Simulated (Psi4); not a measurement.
# Run report: SiH₄O₄, single-point calculation (part 1 of 2)

The run: single-point calculation of SiH₄O₄, multiplicity 3. Method and program: OMP2/def2-SVP, UHF (Psi4 1.11).

The run did not end well. The geometry is that of the parent species in another charge or spin state. The geometry comes from this level: PBE0-D4/def2-TZVP.

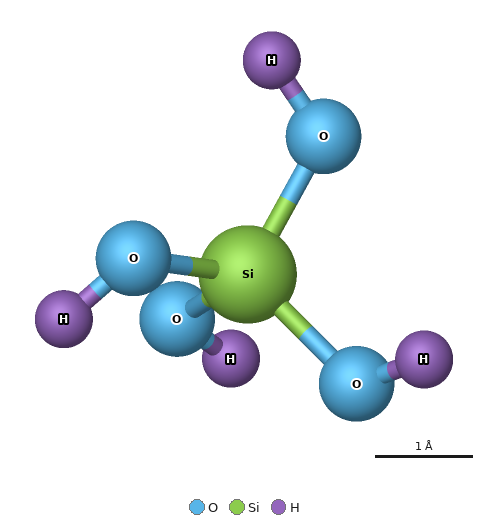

Fig. 1: The input geometry (ball-and-stick view, seen at a tilt).

The input (calc.py):
```python
import psi4

psi4.set_memory('2200 MB')
psi4.set_num_threads(1)
psi4.set_output_file('output.dat', False)

with open('h4o4si.xyz') as f:
    atoms = ''.join(f.readlines()[2:])
m = psi4.geometry('0 3\n' + atoms + 'symmetry c1')

psi4.set_options({
    'reference': 'uhf',
    'puream': True,
    'e_convergence': 1e-09,
    'd_convergence': 1e-08,
    'scf_type': 'pk',
    'num_frozen_docc': 9,
    'maxiter': 100,
})

e, wfn = psi4.energy('omp2/def2-SVP', molecule=m, return_wfn=True)
print('E =', round(e, 9))
```

File h4o4si.xyz:
```
9
H4O4Si
O     -0.969050     0.776350    -1.057560
Si     0.000010     0.000030    -0.000040
O      1.527610     0.433680    -0.372150
O     -0.043140    -1.629280    -0.059900
O     -0.515400     0.419370     1.489460
H     -0.639460     0.869750    -1.952330
H      2.226280    -0.135170    -0.046190
H     -0.768040    -2.056130     0.398680
H     -0.818790     1.321420     1.600040
```

Hardware: 1 thread of Intel Xeon (Granite Rapids), 64 GiB of memory available, shared host.

Run as:
```bash
python calc.py
```

Log:
```
Psi4 1.11 release

   => Loading Basis Set <=

    Name: DEF2-SVP
    Role: ORBITAL
    Keyword: BASIS

         ---------------------------------------------------------
                                   SCF
                              UHF Reference
                        1 Threads,   2098 MiB Core
         ---------------------------------------------------------

  ==> Geometry <==

    Molecular point group: c1
    Full point group: C1

    Geometry (in Angstrom), charge = 0, multiplicity = 3:

       Center              X                  Y                   Z               Mass
    ------------   -----------------  -----------------  -----------------  -----------------
         O           -0.969056142330     0.776322624876    -1.057525446168    15.994914619570
         SI           0.000003857670     0.000002624876    -0.000005446168    27.976926534650
         O            1.527603857670     0.433652624876    -0.372115446168    15.994914619570
         O           -0.043146142330    -1.629307375124    -0.059865446168    15.994914619570
         O           -0.515406142330     0.419342624876     1.489494553832    15.994914619570
         H           -0.639466142330     0.869722624876    -1.952295446168     1.007825032230
         H            2.226273857670    -0.135197375124    -0.046155446168     1.007825032230
         H           -0.768046142330    -2.056157375124     0.398714553832     1.007825032230
         H           -0.818796142330     1.321392624876     1.600074553832     1.007825032230

  Running in c1 symmetry.

  Rotational constants: A =      0.13812  B =      0.13812  C =      0.12358 [cm^-1]
  Rotational constants: A =   4140.79494  B =   4140.76982  C =   3704.82868 [MHz]
  Nuclear repulsion =  269.977267005942508

  Charge       = 0
  Multiplicity = 3
  Electrons    = 50
  Nalpha       = 26
  Nbeta        = 24

  ==> Algorithm <==

  SCF Algorithm Type is PK.
  DIIS enabled.
  MOM disabled.
  Fractional occupation disabled.
  Guess Type is SAD.
  Energy threshold   = 1.00e-09
  Density threshold  = 1.00e-08
  Integral threshold = 1.00e-12

  ==> Primary Basis <==

  Basis Set: DEF2-SVP
    Blend: DEF2-SVP
    Number of shells: 44
    Number of basis functions: 94
    Number of Cartesian functions: 99
    Spherical Harmonics?: true
    Max angular momentum: 2

  ==> Integral Setup <==

  Using in-core PK algorithm.
   Calculation information:
      Number of atoms:                   9
      Number of AO shells:              44
      Number of primitives:             86
      Number of atomic orbitals:        99
      Number of basis functions:        94

      Integral cutoff                 1.00e-12
      Number of threads:                 1

  Performing in-core PK
  Using 19940690 doubles for integral storage.
  We computed 454625 shell quartets total.
  Whereas there are 490545 unique shell quartets.

  ==> DiskJK: Disk-Based J/K Matrices <==

    J tasked:                  Yes
    K tasked:                  Yes
    wK tasked:                  No
    Memory [MiB]:             1573
    Schwarz Cutoff:          1E-12

  Minimum eigenvalue in the overlap matrix is 2.2730889556E-02.
  Reciprocal condition number of the overlap matrix is 5.1723418657E-03.
    Using symmetric orthogonalization.

  ==> Pre-Iterations <==

  SCF Guess: Superposition of Atomic Densities via on-the-fly atomic UHF (no occupation information).

   -------------------------
    Irrep   Nso     Nmo
   -------------------------
     A         94      94
   -------------------------
    Total      94      94
   -------------------------

  ==> Iterations <==

                        Total Energy        Delta E     RMS |[F,P]|

   @UHF iter SAD:  -589.38533768003845   -5.89385e+02   0.00000e+00
   @UHF iter   1:  -590.01703263875368   -6.31695e-01   6.46730e-03 DIIS/ADIIS
   @UHF iter   2:  -590.14864429461579   -1.31612e-01   3.59722e-03 DIIS/ADIIS
   @UHF iter   3:  -590.19422033049693   -4.55760e-02   8.36286e-04 DIIS/ADIIS
   @UHF iter   4:  -590.20517434021019   -1.09540e-02   5.11564e-04 DIIS/ADIIS
   @UHF iter   5:  -590.21477891320410   -9.60457e-03   5.27056e-04 DIIS/ADIIS
   @UHF iter   6:  -590.22304734735155   -8.26843e-03   3.92119e-04 DIIS/ADIIS
   @UHF iter   7:  -590.23115957468360   -8.11223e-03   1.54241e-04 DIIS/ADIIS
   @UHF iter   8:  -590.23109199692226    6.75778e-05   1.85385e-04 DIIS/ADIIS
   @UHF iter   9:  -590.23183418138115   -7.42184e-04   5.18554e-05 DIIS
   @UHF iter  10:  -590.23193634508243   -1.02164e-04   4.08106e-05 DIIS
   @UHF iter  11:  -590.23198419523578   -4.78502e-05   4.64335e-05 DIIS
   @UHF iter  12:  -590.23191827506241    6.59202e-05   4.20634e-05 DIIS
   @UHF iter  13:  -590.23193828805518   -2.00130e-05   2.33710e-05 DIIS
   @UHF iter  14:  -590.23196124446633   -2.29564e-05   2.26026e-05 DIIS
   @UHF iter  15:  -590.23198172453408   -2.04801e-05   1.39069e-05 DIIS
   @UHF iter  16:  -590.23198707936558   -5.35483e-06   4.44273e-06 DIIS
   @UHF iter  17:  -590.23198750930703   -4.29941e-07   2.16103e-06 DIIS
   @UHF iter  18:  -590.23198754217651   -3.28695e-08   1.10830e-06 DIIS
   @UHF iter  19:  -590.23198755267470   -1.04982e-08   4.18150e-07 DIIS
   @UHF iter  20:  -590.23198755601720   -3.34251e-09   1.78604e-07 DIIS
   @UHF iter  21:  -590.23198755674196   -7.24754e-10   8.37946e-08 DIIS
   @UHF iter  22:  -590.23198755689953   -1.57570e-10   4.68054e-08 DIIS
   @UHF iter  23:  -590.23198755693966   -4.01315e-11   2.67211e-08 DIIS
   @UHF iter  24:  -590.23198755695603   -1.63709e-11   1.65563e-08 DIIS
   @UHF iter  25:  -590.23198755696899   -1.29603e-11   1.19749e-08 DIIS
   @UHF iter  26:  -590.23198755697467   -5.68434e-12   1.18254e-08 DIIS
   @UHF iter  27:  -590.23198755697808   -3.41061e-12   9.53790e-09 DIIS
  Energy and wave function converged.

  ==> Post-Iterations <==

   @Spin Contamination Metric:   5.915756679E-02
   @S^2 Expected:                2.000000000E+00
   @S^2 Observed:                2.059157567E+00
   @S   Expected:                1.000000000E+00
   @S   Observed:                1.000000000E+00

    Orbital Energies [Eh]
    ---------------------

    Alpha Occupied:

       1A    -68.865784     2A    -20.691761     3A    -20.691737
       4A    -20.564827     5A    -20.564824     6A     -6.223685
       7A     -4.337501     8A     -4.334752     9A     -4.334714
      10A     -1.486070    11A     -1.466863    12A     -1.349291
      13A     -1.333260    14A     -0.858354    15A     -0.816205
      16A     -0.753929    17A     -0.742102    18A     -0.731437
      19A     -0.693990    20A     -0.657647    21A     -0.657284
      22A     -0.586105    23A     -0.568881    24A     -0.551910
      25A     -0.511770    26A     -0.075038

    Alpha Virtual:

      27A      0.121778    28A      0.174487    29A      0.189019
      30A      0.278180    31A      0.290922    32A      0.295747
      33A      0.322965    34A      0.447483    35A      0.582492
      36A      0.585340    37A      0.596349    38A      0.609516
      39A      0.735412    40A      0.828118    41A      0.842115
      42A      0.877022    43A      0.923673    44A      1.001575
      45A      1.008540    46A      1.042457    47A      1.105608
      48A      1.163536    49A      1.179779    50A      1.233597
      51A      1.243469    52A      1.295696    53A      1.307439
      54A      1.345472    55A      1.403702    56A      1.420397
      57A      1.430862    58A      1.480000    59A      1.537062
      60A      1.544440    61A      1.552640    62A      1.658734
      63A      1.676667    64A      1.689949    65A      1.718601
      66A      1.743145    67A      1.907182    68A      1.925620
      69A      1.954599    70A      1.961388    71A      2.485542
      72A      2.496568    73A      2.551372    74A      2.562772
      75A      2.842057    76A      2.962740    77A      3.024415
      78A      3.075151    79A      3.151204    80A      3.176520
      81A      3.195486    82A      3.204171    83A      3.273389
      84A      3.280535    85A      3.325850    86A      3.331337
      87A      3.363754    88A      3.501007    89A      3.575045
      90A      3.595172    91A      3.995024    92A      4.004517
      93A      4.090920    94A      4.093325

    Beta Occupied:

       1A    -68.866311     2A    -20.656145     3A    -20.656108
       4A    -20.562813     5A    -20.562809     6A     -6.224223
       7A     -4.338781     8A     -4.337058     9A     -4.335213
      10A     -1.392128    11A     -1.351151    12A     -1.331037
      13A     -1.327600    14A     -0.835688    15A     -0.790157
      16A     -0.740795    17A     -0.733364    18A     -0.634236
      19A     -0.628854    20A     -0.585994    21A     -0.565466
      22A     -0.546119    23A     -0.511561    24A     -0.419920

    Beta Virtual:

      25A     -0.121048    26A      0.150056    27A      0.203169
      28A      0.209302    29A      0.214427    30A      0.314808
      31A      0.319841    32A      0.334237    33A      0.346606
      34A      0.467601    35A      0.584869    36A      0.593215
      37A      0.601529    38A      0.613130    39A      0.749174
      40A      0.855239    41A      0.865250    42A      0.880605
      43A      0.930262    44A      1.023758    45A      1.024709
      46A      1.044986    47A      1.168617    48A      1.191481
      49A      1.244789    50A      1.249984    51A      1.276724
      52A      1.313068    53A      1.335366    54A      1.372684
      55A      1.423683    56A      1.429716    57A      1.446713
      58A      1.488557    59A      1.553586    60A      1.562519
      61A      1.576012    62A      1.667067    63A      1.696950
      64A      1.710301    65A      1.721238    66A      1.749567
      67A      1.920678    68A      1.936991    69A      1.956772
      70A      1.964194    71A      2.515008    72A      2.527614
      73A      2.552762    74A      2.565823    75A      2.917943
      76A      2.966560    77A      3.086558    78A      3.115383
      79A      3.193099    80A      3.193631    81A      3.233162
      82A      3.263900    83A      3.301791    84A      3.303211
      85A      3.330008    86A      3.334441    87A      3.380034
      88A      3.539876    89A      3.582921    90A      3.597682
      91A      4.017978    92A      4.031008    93A      4.092155
      94A      4.097069

    Final Occupation by Irrep:
              A
    DOCC [    24 ]
    SOCC [     2 ]
    NA   [    26 ]
    NB   [    24 ]

  @UHF Final Energy:  -590.23198755697808

   => Energetics <=

    Nuclear Repulsion Energy =            269.9772670059425081
    One-Electron Energy =               -1353.0352607336278652
    Two-Electron Energy =                 492.8260061707071600
    Total Energy =                       -590.2319875569780834

  UHF NO Occupations:
  HONO-2 :   24  A 1.9729809
  HONO-1 :   25  A 1.0000000
  HONO-0 :   26  A 1.0000000
  LUNO+0 :   27  A 0.0270191
  LUNO+1 :   28  A 0.0011897
  LUNO+2 :   29  A 0.0007636
  LUNO+3 :   30  A 0.0002489

Computation Completed

Properties will be evaluated at   0.000000,   0.000000,   0.000000 [a0]

Properties computed using the SCF density matrix

 Multipole Moments:
```

Time and hardware: the Psi4 run behind this (9 atoms in its input) lasted 2.2 min of wall time on one thread of Intel Xeon 6975P-C (Granite Rapids). The machine was shared, so the time is rough.
